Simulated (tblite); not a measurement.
**Geometry relaxation of C₆H₁₀OSi (part 1 of 2)**

- system: C₆H₁₀OSi
- method: GFN2-xTB geometry optimisation, gas phase (tblite 0.8.0)

It belongs to a series of runs on one base structure; here: constitutional isomer.

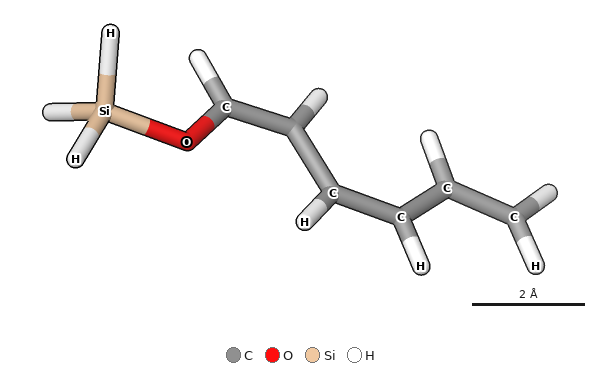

*The starting structure (stick view, seen at a tilt).*

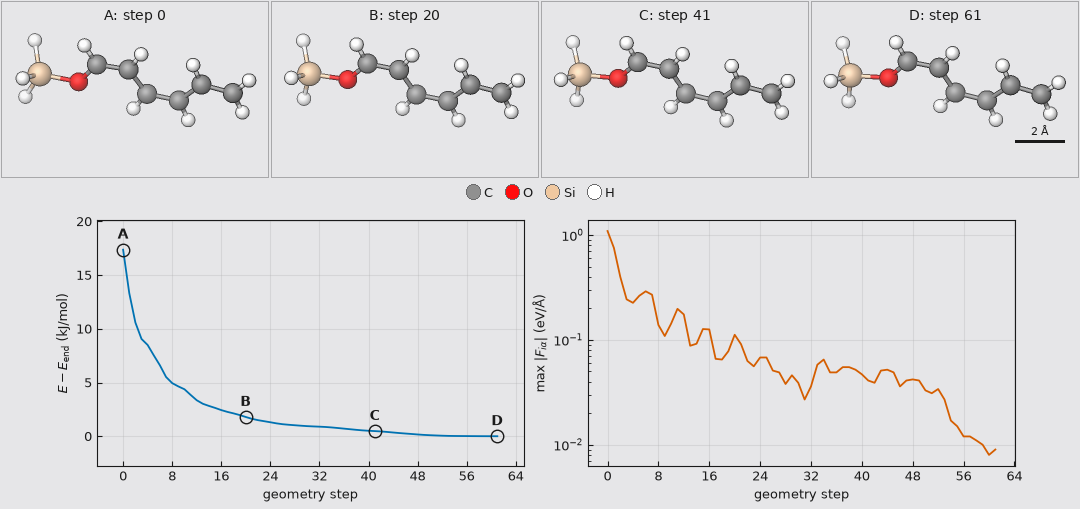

*Frames of the relaxation (ball-and-stick view, seen at a tilt) above the curves, on which the letters mark them (steps are counted from 0).*

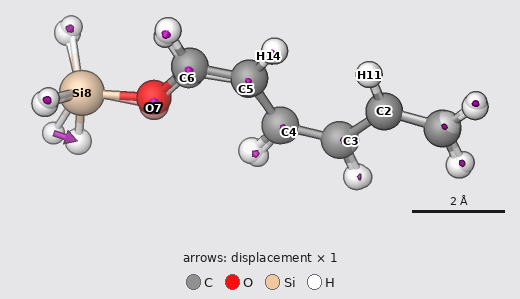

*Start (faint) and end (solid) with the displacements as pink arrows, at true length (ball-and-stick view, seen at a tilt). The two geometries are laid on each other by the best rigid fit.*

The largest move after the best rigid fit is that of H18, 0.57 Å. By element the largest moves are H 0.57 Å, O 0.23 Å, C 0.18 Å, Si 0.07 Å. Distances before and after: Si8–H18 1.496 → 1.453 Å, O7–Si8 1.659 → 1.627 Å, C6–O7 1.367 → 1.343 Å, Si8–H17 1.486 → 1.465 Å. Among the angles that change: C6–O7–Si8 120.5° → 132.9°, O7–Si8–H18 109.6° → 99.1°, H17–Si8–H18 109.0° → 114.0°. After 61 geometry steps the energy has fallen by 17.4 kJ/mol. The largest force component goes from 1.1 to 0.009 eV/Å. (Atoms are counted from 1 in the order of the input.)

These pictures come from the run below.

Input file:
```
{"job": {"kind": "relax", "xc": "GFN2-xTB", "basis": "xTB"}, "charge": 0, "multiplicity": 1}
C      4.074100    -0.913100    -0.285000
C      2.825200    -0.469700    -0.018800
C      1.685700    -0.849300    -0.793100
C      0.401300    -0.459100    -0.616000
C     -0.116200     0.400400     0.435400
C     -1.411700     0.737600     0.552400
O     -2.388700     0.294100    -0.295000
Si    -3.968400     0.751300    -0.073200
H      4.910900    -0.610600     0.333900
H      4.270300    -1.572800    -1.114400
H      2.690100     0.184100     0.840300
H      1.867800    -1.513100    -1.636800
H     -0.342600    -0.850700    -1.299800
H      0.589200     0.809200     1.147800
H     -1.734400     1.403600     1.356500
H     -4.090700     2.226500    -0.149100
H     -4.444000     0.317600     1.266700
H     -4.826800     0.120400    -1.123200
```

The first line tells a small driver script what to run in tblite; the rest is the geometry in Å.

Command:
```bash
OMP_NUM_THREADS=1 python <driver script> task.json out
```

Output:
```
step      E/eV     max force
  0    -645.24125    1.132
  1    -645.28308    0.779
  2    -645.31151    0.413
  3    -645.32736    0.384
  4    -645.33318    0.354
  5    -645.34318    0.287
  6    -645.35280    0.320
  7    -645.36404    0.369
  8    -645.36996    0.181
  9    -645.37313    0.128
 10    -645.37588    0.189
 11    -645.38129    0.292
 12    -645.38648    0.221
 13    -645.38989    0.123
 14    -645.39197    0.127
 15    -645.39388    0.175
 16    -645.39597    0.181
 17    -645.39771    0.100
 18    -645.39914    0.077
 19    -645.40075    0.109
 20    -645.40264    0.160
 21    -645.40440    0.134
 22    -645.40570    0.083
 23    -645.40670    0.078
 24    -645.40771    0.094
 25    -645.40877    0.099
 26    -645.40959    0.063
 27    -645.41013    0.070
 28    -645.41059    0.058
 29    -645.41104    0.062
 30    -645.41144    0.048
 31    -645.41172    0.033
 32    -645.41196    0.051
 33    -645.41226    0.080
 34    -645.41271    0.087
 35    -645.41326    0.065
 36    -645.41385    0.063
 37    -645.41443    0.060
 38    -645.41501    0.072
 39    -645.41552    0.068
 40    -645.41591    0.060
 41    -645.41622    0.047
 42    -645.41656    0.056
 43    -645.41703    0.067
 44    -645.41758    0.062
 45    -645.41810    0.059
 46    -645.41857    0.048
 47    -645.41901    0.055
 48    -645.41948    0.047
 49    -645.41989    0.043
 50    -645.42019    0.039
 51    -645.42044    0.043
 52    -645.42067    0.043
 53    -645.42085    0.030
 54    -645.42094    0.019
 55    -645.42099    0.016
 56    -645.42103    0.016
 57    -645.42108    0.016
 58    -645.42112    0.016
 59    -645.42115    0.012
 60    -645.42117    0.011
 61    -645.42119    0.010
```

Trajectory as extended XYZ (Å, eV, eV/Å), 27 of the 62 frames kept, from step=0 to step=61:
```
18
Properties=species:S:1:pos:R:3:forces:R:3 step=0 energy=-645.24125
C     4.0741   -0.9131   -0.2850   -0.7740   0.4280   0.3550
C     2.8252   -0.4697   -0.0188    1.0940  -0.2710   0.1040
C     1.6857   -0.8493   -0.7931   -0.6010   0.0590  -0.2510
C     0.4013   -0.4591   -0.6160    0.0110   0.0800   0.4250
C    -0.1162    0.4004    0.4354    0.0650  -0.2280  -0.5070
C    -1.4117    0.7376    0.5524    0.1010  -0.1030  -0.1360
O    -2.3887    0.2941   -0.2950   -0.3770   0.4910   0.5780
Si   -3.9684    0.7513   -0.0732   -0.4530  -0.1720  -0.2230
H     4.9109   -0.6106    0.3339   -0.1500  -0.1300  -0.2230
H     4.2703   -1.5728   -1.1144    0.0380   0.0430   0.0550
H     2.6901    0.1841    0.8403   -0.0900  -0.1090  -0.2370
H     1.8678   -1.5131   -1.6368    0.1460   0.1070   0.1800
H    -0.3426   -0.8507   -1.2998   -0.0090   0.1030   0.0700
H     0.5892    0.8092    1.1478   -0.1700  -0.0420  -0.0590
H    -1.7344    1.4036    1.3565    0.0700  -0.2220  -0.2380
H    -4.0907    2.2265   -0.1491    0.1300  -0.2950   0.0130
H    -4.4440    0.3176    1.2667    0.2190   0.0870  -0.2990
H    -4.8268    0.1204   -1.1232    0.7510   0.1720   0.3930
18
Properties=species:S:1:pos:R:3:forces:R:3 step=2 energy=-645.31151
C     4.0669   -0.9073   -0.2796    0.0220  -0.0890  -0.1090
C     2.8376   -0.4736   -0.0146   -0.3780  -0.0930  -0.1380
C     1.6752   -0.8463   -0.7974    0.2550   0.1000   0.1460
C     0.3994   -0.4591   -0.6063   -0.0510  -0.1840  -0.1270
C    -0.1151    0.3962    0.4229   -0.0280   0.1050   0.0450
C    -1.4082    0.7343    0.5480   -0.0530   0.0060  -0.0330
O    -2.4020    0.3099   -0.2765   -0.2420   0.1880   0.2080
Si   -3.9821    0.7471   -0.0787   -0.0550   0.1200   0.1460
H     4.9056   -0.6149    0.3264    0.0660  -0.0200  -0.0160
H     4.2705   -1.5692   -1.1100   -0.0110   0.0790   0.0900
H     2.6873    0.1804    0.8323   -0.0790   0.0340  -0.0110
H     1.8724   -1.5100   -1.6316    0.0730   0.0310   0.0460
H    -0.3424   -0.8466   -1.2966   -0.0280   0.0830   0.0710
H     0.5824    0.8073    1.1448   -0.1670  -0.0540  -0.0990
H    -1.7313    1.3963    1.3488    0.1260  -0.0970  -0.0730
H    -4.0864    2.2165   -0.1488    0.0570  -0.1490  -0.0020
H    -4.4369    0.3204    1.2569    0.0910   0.0250  -0.1140
H    -4.8017    0.1250   -1.1117    0.4010  -0.0850  -0.0300
18
Properties=species:S:1:pos:R:3:forces:R:3 step=5 energy=-645.34318
C     4.0604   -0.9072   -0.2801   -0.0410   0.0300   0.0440
C     2.8251   -0.4777   -0.0148    0.1950   0.0130   0.0250
C     1.6789   -0.8435   -0.7967   -0.1560  -0.0220   0.0060
C     0.3979   -0.4695   -0.6070   -0.0510   0.0240  -0.0650
C    -0.1213    0.3957    0.4119   -0.0030  -0.0450   0.0020
C    -1.4124    0.7340    0.5430    0.0140   0.0250   0.0330
O    -2.4248    0.3293   -0.2541    0.0980  -0.0870  -0.0920
Si   -3.9914    0.7600   -0.0635   -0.0720  -0.0760  -0.0900
H     4.9071   -0.6188    0.3208   -0.0430   0.0030  -0.0090
H     4.2704   -1.5653   -1.1065   -0.0340  -0.0160  -0.0330
H     2.6764    0.1812    0.8265   -0.0770   0.0540   0.0600
H     1.8833   -1.5055   -1.6247    0.0610  -0.0730  -0.0960
H    -0.3498   -0.8404   -1.2935   -0.0400  -0.0440  -0.0550
H     0.5662    0.8041    1.1378   -0.0380   0.0090  -0.0140
H    -1.7163    1.3896    1.3465    0.0670   0.0930   0.1330
H    -4.0806    2.2070   -0.1491   -0.0420   0.2640   0.0000
H    -4.4289    0.3216    1.2509   -0.0960  -0.0520   0.2310
H    -4.7489    0.1114   -1.1189    0.2570  -0.1000  -0.0800
18
Properties=species:S:1:pos:R:3:forces:R:3 step=7 energy=-645.36404
C     4.0538   -0.9068   -0.2788    0.0580   0.0150   0.0260
C     2.8197   -0.4762   -0.0108    0.0840   0.0140  -0.0150
C     1.6755   -0.8476   -0.7983   -0.1050   0.0040   0.0210
C     0.3926   -0.4766   -0.6145   -0.1110   0.0630  -0.0650
C    -0.1312    0.3906    0.4011    0.0870  -0.0220   0.0760
C    -1.4183    0.7375    0.5423    0.0820   0.0070   0.0750
O    -2.4366    0.3371   -0.2444    0.1360  -0.0240  -0.0160
Si   -3.9996    0.7734   -0.0470   -0.0930  -0.2330  -0.2700
H     4.9074   -0.6210    0.3169   -0.1040   0.0070  -0.0160
H     4.2673   -1.5648   -1.1087   -0.0940   0.0430   0.0500
H     2.6584    0.1872    0.8268   -0.0060  -0.0020   0.0250
H     1.8988   -1.5059   -1.6250   -0.0160  -0.0730  -0.0910
H    -0.3635   -0.8397   -1.2979    0.0450  -0.0800  -0.0720
H     0.5486    0.8030    1.1313    0.0450  -0.0060  -0.0190
H    -1.6940    1.3937    1.3594   -0.0180   0.0420   0.0200
H    -4.0798    2.2226   -0.1496   -0.0900   0.1840   0.0290
H    -4.4313    0.3174    1.2682   -0.1110   0.0150   0.1260
H    -4.6764    0.0823   -1.1428    0.2110   0.0470   0.1150
18
Properties=species:S:1:pos:R:3:forces:R:3 step=9 energy=-645.37313
C     4.0523   -0.9060   -0.2776   -0.0220   0.0200   0.0030
C     2.8189   -0.4746   -0.0103   -0.0880   0.0070  -0.0290
C     1.6714   -0.8501   -0.7991   -0.0280   0.0120  -0.0120
C     0.3868   -0.4765   -0.6203    0.0330   0.0000  -0.0310
C    -0.1323    0.3876    0.4004    0.0590  -0.0020   0.0380
C    -1.4171    0.7394    0.5460    0.0320  -0.0010   0.0500
O    -2.4350    0.3389   -0.2416    0.0470   0.0430   0.0570
Si   -4.0036    0.7711   -0.0490    0.0800   0.0060   0.0200
H     4.9041   -0.6208    0.3160   -0.0340   0.0280   0.0280
H     4.2616   -1.5632   -1.1079   -0.0730   0.0200   0.0260
H     2.6515    0.1892    0.8280    0.0250  -0.0350  -0.0180
H     1.9030   -1.5086   -1.6282   -0.0690  -0.0040  -0.0020
H    -0.3671   -0.8437   -1.3038    0.0410  -0.0550  -0.0560
H     0.5456    0.8026    1.1287    0.1090  -0.0140   0.0010
H    -1.6865    1.3975    1.3655   -0.0410   0.0060  -0.0250
H    -4.0843    2.2349   -0.1482   -0.0870  -0.0840   0.0410
H    -4.4377    0.3172    1.2792   -0.0580   0.0780  -0.0820
H    -4.6403    0.0715   -1.1496    0.0750  -0.0240  -0.0090
18
Properties=species:S:1:pos:R:3:forces:R:3 step=12 energy=-645.38648
C     4.0409   -0.8993   -0.2743   -0.0940   0.0050  -0.0140
C     2.8053   -0.4716   -0.0147   -0.0290  -0.0140   0.0190
C     1.6621   -0.8531   -0.8054    0.0210   0.0220  -0.0420
C     0.3783   -0.4753   -0.6332    0.0930  -0.0810   0.0650
C    -0.1231    0.3821    0.4045   -0.0880   0.0580  -0.0500
C    -1.4052    0.7421    0.5619    0.0810   0.0100  -0.0120
O    -2.4228    0.3499   -0.2255   -0.0250  -0.0010   0.0210
Si   -3.9949    0.7688   -0.0485    0.0910   0.1380   0.1460
H     4.8906   -0.6144    0.3202   -0.0090   0.0300   0.0330
H     4.2382   -1.5574   -1.1024    0.0330  -0.0490  -0.0610
H     2.6441    0.1861    0.8269   -0.0510   0.0290   0.0130
H     1.8952   -1.5135   -1.6335   -0.0510   0.0200   0.0160
H    -0.3637   -0.8597   -1.3228   -0.0120   0.0700   0.0590
H     0.5643    0.7979    1.1241    0.1050  -0.0620  -0.0280
H    -1.6820    1.4055    1.3720    0.0410   0.0180   0.0660
H    -4.1101    2.2366   -0.1375   -0.0470  -0.1750   0.0080
H    -4.4602    0.3332    1.2792   -0.0120   0.0500  -0.1430
H    -4.5658    0.0486   -1.1627   -0.0460  -0.0670  -0.0960
18
Properties=species:S:1:pos:R:3:forces:R:3 step=14 energy=-645.39197
C     4.0332   -0.8966   -0.2739    0.0070  -0.0280  -0.0190
C     2.7976   -0.4710   -0.0155    0.0290  -0.0020   0.0250
C     1.6595   -0.8526   -0.8100    0.0230   0.0040   0.0020
C     0.3774   -0.4783   -0.6345   -0.0160  -0.0250   0.0540
C    -0.1184    0.3824    0.4040   -0.0320   0.0440  -0.0180
C    -1.3982    0.7447    0.5688    0.0530   0.0350  -0.0080
O    -2.4177    0.3554   -0.2161    0.0170  -0.0270  -0.0020
Si   -3.9875    0.7716   -0.0448   -0.0120  -0.0560  -0.0750
H     4.8827   -0.6102    0.3232   -0.0460   0.0050  -0.0070
H     4.2295   -1.5566   -1.1020    0.0460  -0.0220  -0.0310
H     2.6387    0.1857    0.8266   -0.0770   0.0410   0.0190
H     1.8882   -1.5149   -1.6353   -0.0050  -0.0070  -0.0260
H    -0.3616   -0.8626   -1.3272   -0.0450   0.0810   0.0790
H     0.5788    0.7918    1.1198    0.0500  -0.0600  -0.0470
H    -1.6785    1.4089    1.3769    0.0920   0.0190   0.0850
H    -4.1244    2.2273   -0.1322   -0.0320   0.0060  -0.0220
H    -4.4709    0.3434    1.2702   -0.0350  -0.0140  -0.0160
H    -4.5371    0.0381   -1.1696   -0.0180   0.0050   0.0060
18
Properties=species:S:1:pos:R:3:forces:R:3 step=16 energy=-645.39597
C     4.0295   -0.8977   -0.2755    0.0380  -0.0130   0.0060
C     2.7950   -0.4707   -0.0138    0.0120  -0.0040  -0.0210
C     1.6598   -0.8518   -0.8122   -0.0200  -0.0250   0.0320
C     0.3777   -0.4821   -0.6302   -0.0600   0.0470  -0.0160
C    -0.1156    0.3857    0.4022    0.0300  -0.0040   0.0390
C    -1.3936    0.7499    0.5721    0.0470   0.0180   0.0150
O    -2.4133    0.3559   -0.2115    0.0360   0.0160   0.0310
Si   -3.9831    0.7702   -0.0469   -0.0570  -0.1170  -0.1260
H     4.8756   -0.6075    0.3247   -0.0200  -0.0150  -0.0210
H     4.2295   -1.5584   -1.1048    0.0170   0.0280   0.0290
H     2.6302    0.1885    0.8276   -0.0280  -0.0130  -0.0320
H     1.8834   -1.5156   -1.6377    0.0200   0.0020  -0.0120
H    -0.3643   -0.8570   -1.3225   -0.0620   0.0270   0.0380
H     0.5911    0.7836    1.1139    0.0210  -0.0020  -0.0050
H    -1.6694    1.4117    1.3856    0.0780   0.0010   0.0250
H    -4.1343    2.2208   -0.1315   -0.0160   0.0790  -0.0410
H    -4.4788    0.3477    1.2624   -0.0360  -0.0460   0.0330
H    -4.5282    0.0331   -1.1737   -0.0010   0.0200   0.0270
18
Properties=species:S:1:pos:R:3:forces:R:3 step=19 energy=-645.40075
C     4.0232   -0.8981   -0.2757   -0.0250   0.0240   0.0170
C     2.7883   -0.4710   -0.0155   -0.0390  -0.0230  -0.0400
C     1.6538   -0.8551   -0.8139   -0.0410  -0.0260  -0.0210
C     0.3721   -0.4824   -0.6305    0.0150   0.0270  -0.0420
C    -0.1073    0.3872    0.4038    0.0210  -0.0160   0.0360
C    -1.3813    0.7597    0.5821    0.0190  -0.0170   0.0360
O    -2.4040    0.3634   -0.1961   -0.0220   0.0610   0.0460
Si   -3.9813    0.7620   -0.0558    0.0130   0.0750   0.0780
H     4.8642   -0.6043    0.3257    0.0550  -0.0010   0.0170
H     4.2272   -1.5567   -1.1046    0.0090   0.0100   0.0160
H     2.6134    0.1897    0.8236    0.0360  -0.0390  -0.0430
H     1.8795   -1.5163   -1.6420    0.0010   0.0060   0.0110
H    -0.3779   -0.8497   -1.3162   -0.0550  -0.0090  -0.0060
H     0.6123    0.7730    1.1059    0.0210   0.0590   0.0640
H    -1.6443    1.4176    1.4026    0.0200   0.0160   0.0010
H    -4.1533    2.2188   -0.1347    0.0150  -0.0620  -0.0600
H    -4.4972    0.3499    1.2548    0.0050  -0.0500  -0.0520
H    -4.4962    0.0185   -1.1851   -0.0470  -0.0350  -0.0570
18
Properties=species:S:1:pos:R:3:forces:R:3 step=21 energy=-645.40440
C     4.0187   -0.8969   -0.2743   -0.0230   0.0150  -0.0060
C     2.7811   -0.4738   -0.0210   -0.0050  -0.0230   0.0000
C     1.6458   -0.8604   -0.8160   -0.0010   0.0100  -0.0700
C     0.3669   -0.4783   -0.6340    0.0280  -0.0320   0.0120
C    -0.0977    0.3872    0.4097   -0.0140   0.0180  -0.0020
C    -1.3693    0.7657    0.5926   -0.0170  -0.0100   0.0460
O    -2.3983    0.3749   -0.1799   -0.0190   0.0370   0.0170
Si   -3.9816    0.7579   -0.0610    0.0500   0.0840   0.0910
H     4.8603   -0.6029    0.3270    0.0200   0.0160   0.0250
H     4.2280   -1.5536   -1.1018    0.0120  -0.0260  -0.0200
H     2.6044    0.1864    0.8156    0.0310   0.0030   0.0150
H     1.8772   -1.5163   -1.6445   -0.0290  -0.0430  -0.0350
H    -0.3943   -0.8433   -1.3098   -0.0040   0.0020  -0.0110
H     0.6297    0.7708    1.1059   -0.0160   0.0430   0.0480
H    -1.6225    1.4229    1.4151   -0.0180   0.0440   0.0350
H    -4.1652    2.2136   -0.1447    0.0160  -0.0720  -0.0620
H    -4.5103    0.3447    1.2447    0.0090  -0.0510  -0.0600
H    -4.4817    0.0078   -1.1954   -0.0190  -0.0160  -0.0250
18
Properties=species:S:1:pos:R:3:forces:R:3 step=23 energy=-645.40670
C     4.0176   -0.8962   -0.2742    0.0190  -0.0120  -0.0210
C     2.7780   -0.4771   -0.0244    0.0220  -0.0030   0.0070
C     1.6423   -0.8626   -0.8203    0.0250   0.0220  -0.0390
C     0.3653   -0.4767   -0.6342   -0.0050  -0.0260   0.0390
C    -0.0924    0.3889    0.4142   -0.0170   0.0240  -0.0050
C    -1.3637    0.7681    0.6007   -0.0130   0.0160   0.0400
O    -2.3957    0.3827   -0.1712    0.0260   0.0050   0.0050
Si   -3.9799    0.7579   -0.0617    0.0090  -0.0310  -0.0230
H     4.8599   -0.6017    0.3288   -0.0380   0.0110   0.0020
H     4.2312   -1.5534   -1.1010    0.0060  -0.0170  -0.0110
H     2.6032    0.1841    0.8115    0.0090   0.0070   0.0230
H     1.8738   -1.5187   -1.6480   -0.0390  -0.0470  -0.0480
H    -0.4036   -0.8383   -1.3047    0.0340   0.0100   0.0000
H     0.6378    0.7731    1.1099   -0.0560   0.0120   0.0050
H    -1.6127    1.4277    1.4229   -0.0250   0.0330   0.0360
H    -4.1690    2.2067   -0.1559    0.0050   0.0220  -0.0520
H    -4.5155    0.3365    1.2349   -0.0060  -0.0520  -0.0030
H    -4.4856    0.0054   -1.1989    0.0410   0.0270   0.0470
18
Properties=species:S:1:pos:R:3:forces:R:3 step=26 energy=-645.40959
C     4.0154   -0.8963   -0.2766    0.0120  -0.0240  -0.0150
C     2.7742   -0.4810   -0.0292    0.0040   0.0140  -0.0360
C     1.6391   -0.8633   -0.8311   -0.0060  -0.0050   0.0510
C     0.3628   -0.4782   -0.6309   -0.0010   0.0370   0.0150
C    -0.0879    0.3929    0.4189   -0.0040  -0.0050   0.0210
C    -1.3570    0.7750    0.6179    0.0050   0.0310  -0.0190
O    -2.3888    0.3953   -0.1558    0.0080  -0.0190   0.0070
Si   -3.9757    0.7559   -0.0628   -0.0150  -0.0310  -0.0360
H     4.8527   -0.5981    0.3318   -0.0270  -0.0040  -0.0100
H     4.2335   -1.5551   -1.1015    0.0100  -0.0030  -0.0040
H     2.6000    0.1813    0.8081   -0.0050  -0.0320  -0.0310
H     1.8635   -1.5272   -1.6582   -0.0410   0.0380   0.0280
H    -0.4112   -0.8321   -1.3003    0.0390   0.0020   0.0170
H     0.6422    0.7765    1.1145   -0.0130  -0.0020  -0.0020
H    -1.6007    1.4393    1.4399   -0.0120  -0.0120  -0.0030
H    -4.1765    2.2011   -0.1762    0.0020   0.0300  -0.0190
H    -4.5259    0.3207    1.2223    0.0000  -0.0240   0.0130
H    -4.4685   -0.0003   -1.2021    0.0430   0.0080   0.0210
```

Time and hardware: the GFN2-xTB geometry optimisation behind this (18 atoms in its input) took 1.1 s of wall time on one thread of Intel Xeon at 2.7 GHz, with a peak memory of 0.18 GiB. The host was shared with other jobs, which can slow a run.
